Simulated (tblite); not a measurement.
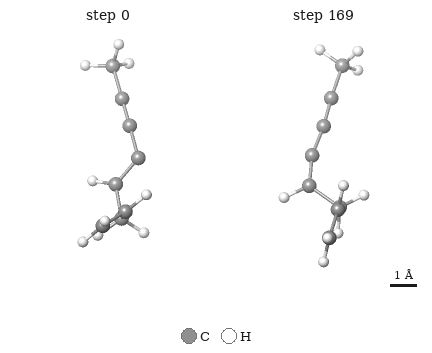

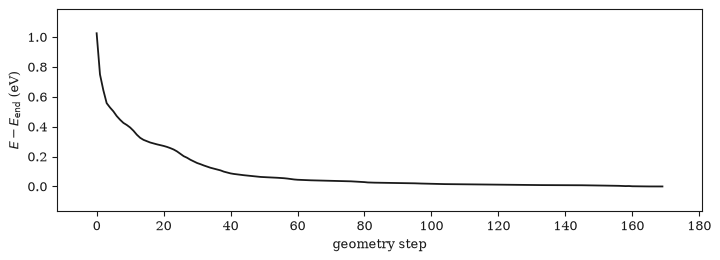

First and last geometry of a relaxation of C₈H₉ (multiplicity 2), with the history of the run. A ball-and-stick model, seen from a free direction.

The calculation used tblite 0.8.0, GFN2-xTB geometry optimisation, gas phase. 

Q: What do the curves and the structures tell?

A: It converged. The atom that moves furthest after the best rigid fit is a C atom (1.69 Å). Largest moves by element: C 1.69 Å, H 1.51 Å. Near-neighbour distances that change, for instance: C–C 1.450 → 1.315 Å, C–C 1.347 → 1.298 Å, C–C 1.475 → 1.521 Å, C–C 1.474 → 1.439 Å. Bond angles that change, for instance: C–C–C 116.7° → 164.9°, H–C–H 122.3° → 116.2°, C–C–H 120.7° → 115.1°. Among other motions, groups turn about C–C by about 60°. The energy falls by 1.025 eV in 169 geometry steps. Cost: 3 s on 1 thread of AMD EPYC, with other jobs on the host.
